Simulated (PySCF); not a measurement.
# DyCl₃: ligand-field states

Aim: compute the ligand-field states of DyCl₃.

Programs: PySCF 2.14.0, with routines of our own; each step states its level. All values are computed. Atoms count from 0.

## (1) The starting structure

4 atoms, charge 0, states of the metal's open shell are computed; geometry from: model geometry, bond lengths from ionic radii.

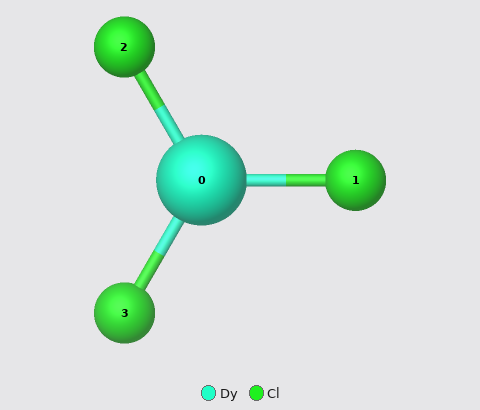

The starting geometry (dysprosium teal, chlorine green); sticks join atoms by distance alone.

## (2) Ligand-field states: state-averaged CASSCF

The job: settings as JSON, then the geometry in Å.

```
{"job": {"kind": "lf", "basis": {"metal": "x2c-TZVPall", "ligand": "x2c-SVPall"}, "nevpt": false, "roots": {"6": 21, "4": 128, "2": 130}}, "charge": 0, "metal": "Dy", "open_shell": "f9"}
Dy     0.000000     0.000000     0.000000
Cl     2.442000     0.000000     0.000000
Cl    -1.221000     2.114834     0.000000
Cl    -1.221000    -2.114834     0.000000
```

Level: state-averaged CASSCF of the metal f shell, state-interaction spin-orbit coupling.

The run is started by

```console
$ OMP_NUM_THREADS=1 python lf_run.py task.json out
```

One launch serves the whole session: the jobs run in the order shown.

Standard output:

```text
basis functions 158, electrons 117, active (9e, 7o)
stage 1: DIIS on the effective Fock matrix, level shift 0.30
cycle   1  E = -13508.2256865404  dE = -1.351e+04  max|g| = 7.131e+00
cycle   2  E = -13475.8857227724  dE =  3.234e+01  max|g| = 9.950e+00
cycle   3  E = -13244.3788590252  dE =  2.315e+02  max|g| = 2.052e+01
cycle   4  E = -13532.9754202756  dE = -2.886e+02  max|g| = 2.645e+00
cycle   5  E = -13535.0337402388  dE = -2.058e+00  max|g| = 9.454e-01
cycle   6  E = -13534.3629722759  dE =  6.708e-01  max|g| = 1.015e+00
cycle   7  E = -13533.3459270168  dE =  1.017e+00  max|g| = 1.374e+00
cycle   8  E = -13532.1871276556  dE =  1.159e+00  max|g| = 1.628e+00
cycle   9  E = -13532.1164479985  dE =  7.068e-02  max|g| = 1.692e+00
cycle  10  E = -13531.4011679415  dE =  7.153e-01  max|g| = 1.765e+00
cycle  11  E = -13531.7903384761  dE = -3.892e-01  max|g| = 1.734e+00
...
cycle  37  E = -13535.5919403866  dE = -1.355e-06  max|g| = 3.762e-04
cycle  39  E = -13535.5919405382  dE = -1.516e-07  max|g| = 2.413e-04
cycle  40  E = -13535.5919405612  dE = -2.295e-08  max|g| = 2.288e-04
cycle  41  E = -13535.5919405926  dE = -3.146e-08  max|g| = 1.217e-04
cycle  43  E = -13535.5919405998  dE = -7.227e-09  max|g| = 8.697e-05
cycle  45  E = -13535.5919406025  dE = -2.672e-09  max|g| = 3.623e-05
cycle  47  E = -13535.5919406036  dE = -1.051e-09  max|g| = 1.983e-05
cycle  48  E = -13535.5919406027  dE =  8.804e-10  max|g| = 5.125e-05
cycle  49  E = -13535.5919406038  dE = -1.102e-09  max|g| = 1.099e-05
cycle  50  E = -13535.5919406035  dE =  2.638e-10  max|g| = 2.420e-05
cycle  51  E = -13535.5919406039  dE = -3.656e-10  max|g| = 5.736e-06
converged average energy = -13535.5919406039

 mult deg   label        CASSCF/cm-1   NEVPT2/cm-1
   6   1   6A2''               0.0
   6   2   6E'                51.3
   6   2   6E''              231.7
   6   1   6A1'              578.2
   6   1   6A2'              593.0
   6   2   6E''             1057.6
   6   2   6E'              1412.2
   6   1   6A1'             7803.3
   6   1   6A2'             7813.4
   6   2   6E''             8101.1
   6   2   6E'              8131.2
   6   1   6A2''            8137.1
   4   1   4A1''           24788.6
   4   2   4E'             24812.2
   4   2   4E''            24890.0
   4   1   4A1'            25009.7
   4   1   4A2'            25023.2
   4   1   4A1'            25060.1
   4   1   4A2'            25063.6
   4   2   4E''            25193.4
   4   2   4E''            25196.4
   4   2   4F              25279.6
   4   1   4A2''           25360.3
   4   2   4E'             25360.4
   4   2   4E'             25373.2
   4   2   4E''            25401.5
   4   2   4E'             25418.9
   4   1   4A2''           25471.0
   4   1   4A1''           25471.8
   4   2   4I              25584.7
   4   2   4E'             25607.0
   4   2   4E''            25661.6
   4   1   4A2'            25693.2
   4   1   4A1'            25697.0
   4   2   4E''            25711.3
   4   2   4E'             25719.4
   4   1   4A2''           25721.8
   4   1   4A1''           26258.1
   4   2   4E'             26306.5
   4   2   4E''            26510.8
   4   1   4A2'            26764.0
   4   1   4A1'            26770.3
   4   2   4E''            26924.9
   4   1   4A1'            29692.1
   4   2   4E''            29709.7
   4   1   4A2'            29726.1
   4   2   4E'             29738.7
   4   2   4E''            29747.3
   4   1   4A2''           29750.7
   4   2   4E'             29817.1
   4   2   4K              29925.3
   4   2   4E'             29995.8
   4   1   4A1''           31313.5
   4   2   4E'             31323.0
   4   2   4E''            31347.7
   4   1   4A1'            31371.3
   4   1   4A2'            31393.8
   4   2   4E''            31416.5
   4   2   4E'             31439.2
   4   2   4E'             31446.5

spin-orbit levels / cm-1
      0.00  x2  6E' 0.47 6A2'' 0.38 6E'' 0.10
     48.40  x2  6E' 0.45 6A2'' 0.25 6E'' 0.21
    148.30  x2  6E'' 0.37 6E' 0.36 6A2'' 0.09
    304.83  x2  6E'' 0.45 6E' 0.18 6A2' 0.14
    521.05  x2  6E'' 0.31 6A2' 0.23 6A1' 0.23
    791.16  x2  6E'' 0.41 6A1' 0.24 6A2' 0.24
   1083.78  x2  6E'' 0.67 6E' 0.27 4E' 0.04
   1326.12  x2  6E' 0.95 4I 0.04
   3532.78  x2  6E' 0.50 6E'' 0.38 6A2'' 0.04
   3592.06  x2  6E'' 0.30 6A2'' 0.28 6E' 0.21
   3706.57  x2  6A2'' 0.33 6A1' 0.16 6E' 0.16
   3870.93  x2  6E' 0.43 6E'' 0.22 6A2' 0.14
   4083.86  x2  6E'' 0.47 6E'' 0.38 6E' 0.10
   4354.76  x2  6E' 0.34 6E'' 0.21 6A1' 0.21
   4673.02  x2  6E' 0.69 6E'' 0.28
   6071.33  x2  6E'' 0.51 6A2'' 0.17 6E' 0.13
   6133.29  x2  6E' 0.60 6A1' 0.15 6A2' 0.14
   6252.51  x2  6A2'' 0.37 6E'' 0.21 6E'' 0.13
   6426.08  x2  6E'' 0.32 6E' 0.29 6E'' 0.25
   6680.05  x2  6E' 0.32 6A2' 0.19 6A1' 0.19
   7060.16  x2  6E' 0.56 6E'' 0.34 6A1' 0.03
   8029.17  x2  6E'' 0.35 6E' 0.25 6A2' 0.14
   8101.82  x2  6E' 0.28 6A2'' 0.21 6E'' 0.15
   8247.52  x2  6E'' 0.29 6E' 0.29 6A2'' 0.15
   8489.24  x2  6E' 0.28 6E'' 0.21 6A1' 0.16
   8898.55  x2  6E' 0.53 6E'' 0.32 6A1' 0.05
   9522.30  x2  6E'' 0.29 6E' 0.25 6A2' 0.15
   9633.62  x2  6E' 0.33 6E'' 0.25 6A2'' 0.19
   9916.27  x2  6E'' 0.19 6E' 0.19 6E'' 0.17
  10088.26  x2  6A1' 0.48 6A2' 0.48
```

It took 35 s on 1 thread of Arm Neoverse V2, shared host; peak memory 0.5 GiB.

Warnings kept with the result: spin Hamiltonian not valid, low-lying orbital states.

Key values:

| quantity | value |
| --- | --- |
| spin-orbit constant ζ | 1937 cm⁻¹ |

Powder susceptibility:

| T (K) | χT (cm³ K/mol) | μ(eff) |
| --- | --- | --- |
| 2 | 7.502 | 7.75 |
| 5 | 8.099 | 8.05 |
| 10 | 9.085 | 8.52 |
| 20 | 10.705 | 9.25 |
| 30 | 11.656 | 9.65 |
| 50 | 12.550 | 10.02 |
| 75 | 13.031 | 10.21 |
| 100 | 13.281 | 10.31 |
| 150 | 13.539 | 10.40 |
| 200 | 13.671 | 10.46 |
| 250 | 13.753 | 10.49 |
| 300 | 13.809 | 10.51 |

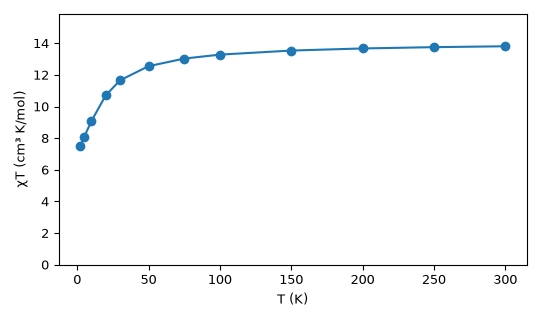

χT against temperature.

## (3) Ligand-field states: state-averaged CASSCF (soc bare)

The job: settings as JSON, then the geometry in Å.

```
{"job": {"kind": "lf", "basis": {"metal": "x2c-TZVPall", "ligand": "x2c-SVPall"}, "nevpt": false, "roots": {"6": 21, "4": 128, "2": 130}, "soc": "bare"}, "charge": 0, "metal": "Dy", "open_shell": "f9"}
Dy     0.000000     0.000000     0.000000
Cl     2.442000     0.000000     0.000000
Cl    -1.221000     2.114834     0.000000
Cl    -1.221000    -2.114834     0.000000
```

With the program's defaults for keys left out, this is: state-averaged CASSCF of the metal f shell, state-interaction spin-orbit coupling.

Standard output:

```text
basis functions 158, electrons 117, active (9e, 7o)
stage 1: DIIS on the effective Fock matrix, level shift 0.30
cycle   1  E = -13508.2256865404  dE = -1.351e+04  max|g| = 7.131e+00
cycle   2  E = -13475.8857227724  dE =  3.234e+01  max|g| = 9.950e+00
cycle   3  E = -13244.3788590252  dE =  2.315e+02  max|g| = 2.052e+01
cycle   4  E = -13532.9754202756  dE = -2.886e+02  max|g| = 2.645e+00
cycle   5  E = -13535.0337402388  dE = -2.058e+00  max|g| = 9.454e-01
cycle   6  E = -13534.3629722759  dE =  6.708e-01  max|g| = 1.015e+00
cycle   7  E = -13533.3459270168  dE =  1.017e+00  max|g| = 1.374e+00
cycle   8  E = -13532.1871276556  dE =  1.159e+00  max|g| = 1.628e+00
cycle   9  E = -13532.1164479985  dE =  7.068e-02  max|g| = 1.692e+00
cycle  10  E = -13531.4011679415  dE =  7.153e-01  max|g| = 1.765e+00
cycle  11  E = -13531.7903384761  dE = -3.892e-01  max|g| = 1.734e+00
...
cycle  37  E = -13535.5919403866  dE = -1.355e-06  max|g| = 3.762e-04
cycle  39  E = -13535.5919405382  dE = -1.516e-07  max|g| = 2.413e-04
cycle  40  E = -13535.5919405612  dE = -2.295e-08  max|g| = 2.288e-04
cycle  41  E = -13535.5919405926  dE = -3.146e-08  max|g| = 1.217e-04
cycle  43  E = -13535.5919405998  dE = -7.227e-09  max|g| = 8.697e-05
cycle  45  E = -13535.5919406025  dE = -2.672e-09  max|g| = 3.623e-05
cycle  47  E = -13535.5919406036  dE = -1.051e-09  max|g| = 1.983e-05
cycle  48  E = -13535.5919406027  dE =  8.804e-10  max|g| = 5.125e-05
cycle  49  E = -13535.5919406038  dE = -1.102e-09  max|g| = 1.099e-05
cycle  50  E = -13535.5919406035  dE =  2.638e-10  max|g| = 2.420e-05
cycle  51  E = -13535.5919406039  dE = -3.656e-10  max|g| = 5.736e-06
converged average energy = -13535.5919406039

 mult deg   label        CASSCF/cm-1   NEVPT2/cm-1
   6   1   6A2''               0.0
   6   2   6E'                51.3
   6   2   6E''              231.7
   6   1   6A1'              578.2
   6   1   6A2'              593.0
   6   2   6E''             1057.6
   6   2   6E'              1412.2
   6   1   6A1'             7803.3
   6   1   6A2'             7813.4
   6   2   6E''             8101.1
   6   2   6E'              8131.2
   6   1   6A2''            8137.1
   4   1   4A1''           24788.6
   4   2   4E'             24812.2
   4   2   4E''            24890.0
   4   1   4A1'            25009.7
   4   1   4A2'            25023.2
   4   1   4A1'            25060.1
   4   1   4A2'            25063.6
   4   2   4E''            25193.4
   4   2   4E''            25196.4
   4   2   4F              25279.6
   4   1   4A2''           25360.3
   4   2   4E'             25360.4
   4   2   4E'             25373.2
   4   2   4E''            25401.5
   4   2   4E'             25418.9
   4   1   4A2''           25471.0
   4   1   4A1''           25471.8
   4   2   4I              25584.7
   4   2   4E'             25607.0
   4   2   4E''            25661.6
   4   1   4A2'            25693.2
   4   1   4A1'            25697.0
   4   2   4E''            25711.3
   4   2   4E'             25719.4
   4   1   4A2''           25721.8
   4   1   4A1''           26258.1
   4   2   4E'             26306.5
   4   2   4E''            26510.8
   4   1   4A2'            26764.0
   4   1   4A1'            26770.3
   4   2   4E''            26924.9
   4   1   4A1'            29692.1
   4   2   4E''            29709.7
   4   1   4A2'            29726.1
   4   2   4E'             29738.7
   4   2   4E''            29747.3
   4   1   4A2''           29750.7
   4   2   4E'             29817.1
   4   2   4K              29925.3
   4   2   4E'             29995.8
   4   1   4A1''           31313.5
   4   2   4E'             31323.0
   4   2   4E''            31347.7
   4   1   4A1'            31371.3
   4   1   4A2'            31393.8
   4   2   4E''            31416.5
   4   2   4E'             31439.2
   4   2   4E'             31446.5

spin-orbit levels / cm-1
      0.00  x2  6E' 0.41 6A2'' 0.34 6E'' 0.09
     50.18  x2  6E' 0.40 6A2'' 0.22 6E'' 0.20
    152.64  x2  6E'' 0.34 6E' 0.31 6A2'' 0.07
    310.17  x2  6E'' 0.39 6E' 0.14 6A2' 0.13
    522.25  x2  6E'' 0.25 6A2' 0.21 6A1' 0.21
    779.54  x2  6E'' 0.38 6A1' 0.20 6A2' 0.20
   1054.35  x2  6E'' 0.58 6E' 0.26 4E' 0.10
   1292.08  x2  6E' 0.84 4I 0.10
   7538.46  x2  6E' 0.46 6E'' 0.36 6A2'' 0.04
   7599.82  x2  6A2'' 0.27 6E'' 0.27 6E' 0.19
   7716.98  x2  6A2'' 0.30 6E' 0.16 6A1' 0.15
   7881.79  x2  6E' 0.39 6E'' 0.23 6A2' 0.12
   8090.12  x2  6E'' 0.44 6E'' 0.35 6E' 0.11
   8350.99  x2  6E' 0.34 6A1' 0.21 6A2' 0.21
   8666.34  x2  6E' 0.63 6E'' 0.29 4I 0.04
  11077.21  x2  6E'' 0.33 6A2'' 0.11 6E' 0.09
  11106.13  x2  6E' 0.38 6A2' 0.10 6A1' 0.10
  11168.16  x2  6A2'' 0.23 6E'' 0.15 6E'' 0.10
  11275.89  x2  6E' 0.19 6E'' 0.19 6E'' 0.14
  11466.76  x2  6E' 0.16 6A1' 0.11 6A2' 0.11
  11830.86  x2  6E' 0.23 6A1' 0.20 6A2' 0.20
  13148.15  x2  6E'' 0.42 4F 0.25 6E' 0.07
  13258.00  x2  6E' 0.36 4E'' 0.19 6A1' 0.07
  13289.00  x2  6E' 0.24 6E'' 0.14 4A2'' 0.13
  13310.72  x2  6A2'' 0.19 4E' 0.13 6E' 0.11
  13318.37  x2  6A2'' 0.23 6E' 0.13 4E' 0.12
  13678.28  x2  6A2' 0.26 6A1' 0.26 6E' 0.23
  13770.71  x2  6A2' 0.20 6E'' 0.20 6A1' 0.19
  13790.69  x2  6E' 0.36 6A2'' 0.29 6E'' 0.11
  13820.05  x2  6E' 0.34 6E'' 0.19 6A2'' 0.15
```

Wall time 28 s (1 thread of Arm Neoverse V2, shared host); peak memory 0.5 GiB.

Warnings kept with the result: spin Hamiltonian not valid, low-lying orbital states.

In short:

| quantity | value |
| --- | --- |
| spin-orbit constant ζ | 3698 cm⁻¹ |

Powder susceptibility:

| T (K) | χT (cm³ K/mol) | μ(eff) |
| --- | --- | --- |
| 2 | 7.298 | 7.64 |
| 20 | 10.347 | 9.10 |
| 100 | 12.927 | 10.17 |
| 300 | 13.459 | 10.38 |

## (4) Ligand-field states: state-averaged CASSCF (avg hs)

The job: settings as JSON, then the geometry in Å.

```
{"job": {"kind": "lf", "basis": {"metal": "x2c-TZVPall", "ligand": "x2c-SVPall"}, "nevpt": false, "roots": {"6": 21, "4": 128, "2": 130}, "avg": "hs"}, "charge": 0, "metal": "Dy", "open_shell": "f9"}
Dy     0.000000     0.000000     0.000000
Cl     2.442000     0.000000     0.000000
Cl    -1.221000     2.114834     0.000000
Cl    -1.221000    -2.114834     0.000000
```

Level: state-averaged CASSCF of the metal f shell, state-interaction spin-orbit coupling.

Standard output:

```text
basis functions 158, electrons 117, active (9e, 7o)
stage 1: DIIS on the effective Fock matrix, level shift 0.30
cycle   1  E = -13508.3054743500  dE = -1.351e+04  max|g| = 7.138e+00
cycle   2  E = -13476.2202790604  dE =  3.209e+01  max|g| = 9.949e+00
cycle   3  E = -13245.6927565173  dE =  2.305e+02  max|g| = 2.046e+01
cycle   4  E = -13533.2507736720  dE = -2.876e+02  max|g| = 2.642e+00
cycle   5  E = -13535.2751920063  dE = -2.024e+00  max|g| = 9.472e-01
cycle   6  E = -13533.1241365496  dE =  2.151e+00  max|g| = 1.498e+00
cycle   7  E = -13526.0970497386  dE =  7.027e+00  max|g| = 3.557e+00
cycle   8  E = -13523.0330038945  dE =  3.064e+00  max|g| = 4.206e+00
cycle   9  E = -13523.8387306623  dE = -8.057e-01  max|g| = 3.880e+00
cycle  10  E = -13525.1829439792  dE = -1.344e+00  max|g| = 3.455e+00
cycle  11  E = -13525.1354878370  dE =  4.746e-02  max|g| = 3.486e+00
cycle  12  E = -13531.3162909044  dE = -6.181e+00  max|g| = 1.898e+00
cycle  13  E = -13534.6940517297  dE = -3.378e+00  max|g| = 9.028e-01
cycle  14  E = -13533.5738584662  dE =  1.120e+00  max|g| = 1.243e+00
cycle  15  E = -13534.2005898984  dE = -6.267e-01  max|g| = 1.048e+00
stage 2: quasi-Newton rotations from the point of smallest gradient
cycle  17  E = -13535.2511412373  dE = -5.571e-01  max|g| = 5.328e-01
cycle  18  E = -13535.5463290428  dE = -2.952e-01  max|g| = 3.907e-01
cycle  20  E = -13535.7665053667  dE = -2.202e-01  max|g| = 1.828e-01
cycle  22  E = -13535.8200686423  dE = -5.356e-02  max|g| = 6.134e-02
cycle  23  E = -13535.8335742433  dE = -1.351e-02  max|g| = 3.845e-02
cycle  24  E = -13535.8359332020  dE = -2.359e-03  max|g| = 7.377e-03
cycle  25  E = -13535.8360021156  dE = -6.891e-05  max|g| = 2.107e-03
cycle  26  E = -13535.8360105507  dE = -8.435e-06  max|g| = 8.760e-04
cycle  27  E = -13535.8360113763  dE = -8.256e-07  max|g| = 2.782e-04
cycle  28  E = -13535.8360115050  dE = -1.287e-07  max|g| = 1.419e-04
cycle  29  E = -13535.8360115273  dE = -2.234e-08  max|g| = 5.922e-05
cycle  30  E = -13535.8360115313  dE = -3.942e-09  max|g| = 2.473e-05
cycle  31  E = -13535.8360115318  dE = -5.184e-10  max|g| = 1.002e-05
cycle  32  E = -13535.8360115319  dE = -8.367e-11  max|g| = 3.142e-06
converged average energy = -13535.8360115319

 mult deg   label        CASSCF/cm-1   NEVPT2/cm-1
   6   1   6A2''               0.0
   6   2   6E'                49.8
   6   2   6E''              226.9
   6   1   6A1'              570.7
   6   1   6A2'              586.9
   6   2   6E''             1050.8
   6   2   6E'              1408.6
   6   1   6A1'             7847.9
   6   1   6A2'             7858.6
   6   2   6E''             8148.4
   6   2   6E'              8185.2
   6   1   6A2''            8195.8
   4   1   4A1''           24991.0
   4   2   4E'             25014.0
   4   2   4E''            25090.2
   4   1   4A1'            25211.2
   4   1   4A2'            25223.3
   4   1   4A1'            25259.4
   4   1   4A2'            25261.5
   4   2   4E''            25390.1
   4   2   4E''            25393.1
   4   2   4F              25484.7
   4   2   4E'             25557.0
   4   1   4A2''           25561.4
   4   2   4E'             25570.4
   4   2   4E''            25595.2
   4   2   4E'             25617.1
   4   1   4A2''           25669.6
   4   1   4A1''           25670.2
   4   2   4I              25778.8
   4   2   4E'             25804.6
   4   2   4E''            25861.1
   4   1   4A2'            25893.2
   4   1   4A1'            25898.4
   4   2   4E''            25912.7
   4   2   4E'             25920.8
   4   1   4A2''           25923.1
   4   1   4A1''           26467.4
   4   2   4E'             26515.9
   4   2   4E''            26720.2
   4   1   4A2'            26971.1
   4   1   4A1'            26979.0
   4   2   4E''            27133.4
   4   1   4A1'            29926.7
   4   2   4E''            29943.4
   4   1   4A2'            29957.4
   4   2   4E'             29970.3
   4   2   4E''            29978.9
   4   1   4A2''           29981.6
   4   2   4E'             30049.4
   4   2   4K              30157.1
   4   2   4E'             30229.6
   4   1   4A1''           31556.0
   4   2   4E'             31565.5
   4   2   4E''            31590.1
   4   1   4A1'            31614.7
   4   1   4A2'            31633.7
   4   2   4E''            31657.7
   4   2   4E'             31681.0
   4   2   4E'             31687.8

spin-orbit levels / cm-1
      0.00  x2  6E' 0.47 6A2'' 0.38 6E'' 0.10
     47.68  x2  6E' 0.45 6A2'' 0.25 6E'' 0.21
    146.32  x2  6E'' 0.37 6E' 0.36 6A2'' 0.09
    301.44  x2  6E'' 0.45 6E' 0.18 6A2' 0.14
    516.48  x2  6E'' 0.31 6A1' 0.23 6A2' 0.23
    786.10  x2  6E'' 0.41 6A1' 0.24 6A2' 0.24
   1079.27  x2  6E'' 0.67 6E' 0.27 4E' 0.04
   1323.40  x2  6E' 0.95 4I 0.04
   3553.27  x2  6E' 0.50 6E'' 0.38 6A2'' 0.04
   3612.47  x2  6E'' 0.30 6A2'' 0.28 6E' 0.21
   3726.61  x2  6A2'' 0.33 6A1' 0.16 6E' 0.16
   3890.09  x2  6E' 0.43 6E'' 0.22 6A2' 0.14
   4101.80  x2  6E'' 0.47 6E'' 0.38 6E' 0.10
   4372.30  x2  6E' 0.34 6E'' 0.21 6A1' 0.21
   4691.46  x2  6E' 0.69 6E'' 0.28
   6107.92  x2  6E'' 0.51 6A2'' 0.17 6E' 0.13
   6170.12  x2  6E' 0.60 6A1' 0.15 6A2' 0.14
   6289.27  x2  6A2'' 0.37 6E'' 0.21 6E'' 0.13
   6462.01  x2  6E'' 0.32 6E' 0.29 6E'' 0.25
   6714.96  x2  6E' 0.32 6A2' 0.19 6A1' 0.19
   7094.69  x2  6E' 0.56 6E'' 0.34 6A1' 0.03
   8078.42  x2  6E'' 0.35 6E' 0.25 6A2' 0.14
   8151.71  x2  6E' 0.28 6A2'' 0.21 6E'' 0.15
   8297.31  x2  6E'' 0.29 6E' 0.29 6A2'' 0.15
   8537.26  x2  6E' 0.28 6E'' 0.21 6A1' 0.16
   8946.54  x2  6E' 0.53 6E'' 0.32 6A1' 0.05
   9581.81  x2  6E'' 0.29 6E' 0.25 6A2' 0.15
   9694.01  x2  6E' 0.33 6E'' 0.25 6A2'' 0.20
   9974.22  x2  6E'' 0.19 6E' 0.19 6E'' 0.17
  10149.60  x2  6A1' 0.48 6A2' 0.48
```

Wall time 23 s (1 thread of Arm Neoverse V2, shared host); peak memory 0.5 GiB.

Warnings kept with the result: spin Hamiltonian not valid, low-lying orbital states.

From this job:

| quantity | value |
| --- | --- |
| spin-orbit constant ζ | 1950 cm⁻¹ |

Powder susceptibility:

| T (K) | χT (cm³ K/mol) | μ(eff) |
| --- | --- | --- |
| 2 | 7.512 | 7.75 |
| 20 | 10.748 | 9.27 |
| 100 | 13.298 | 10.31 |
| 300 | 13.820 | 10.51 |

## (5) Ligand field across the series

From the CASSCF states (cm⁻¹; the spread is that of the fitted one-electron ligand-field levels):

| step | setting | ground state | next state | orbital spread | ζ | μ(eff), 300 K |
| --- | --- | --- | --- | --- | --- | --- |
| 2 | as given | 6A2'' | 6E' at 51 | 1569 | 1937 | 10.51 |
| 3 | soc bare | 6A2'' | 6E' at 51 | 1569 | 3698 | 10.38 |
| 4 | avg hs | 6A2'' | 6E' at 50 | 1560 | 1950 | 10.51 |

## (6) Summary of results

```
                                                         quantity        value
            spin-orbit constant ζ (step 2, state-averaged CASSCF)    1937 cm⁻¹
ground multiplicity, μ(eff) at 300 K (step 2, 3 donors at 2.44 Å)  6, 10.51 μB
ground multiplicity, μ(eff) at 300 K (step 3, 3 donors at 2.44 Å)  6, 10.38 μB
ground multiplicity, μ(eff) at 300 K (step 4, 3 donors at 2.44 Å)  6, 10.51 μB
```

**Reading.** In step 2, χT goes from 7.50 at 2 K to 13.81 cm³ K/mol at 300 K, as higher levels fill or mix in. The bare spin-orbit operator lacks the screening by other electrons, so its ζ comes out too large.
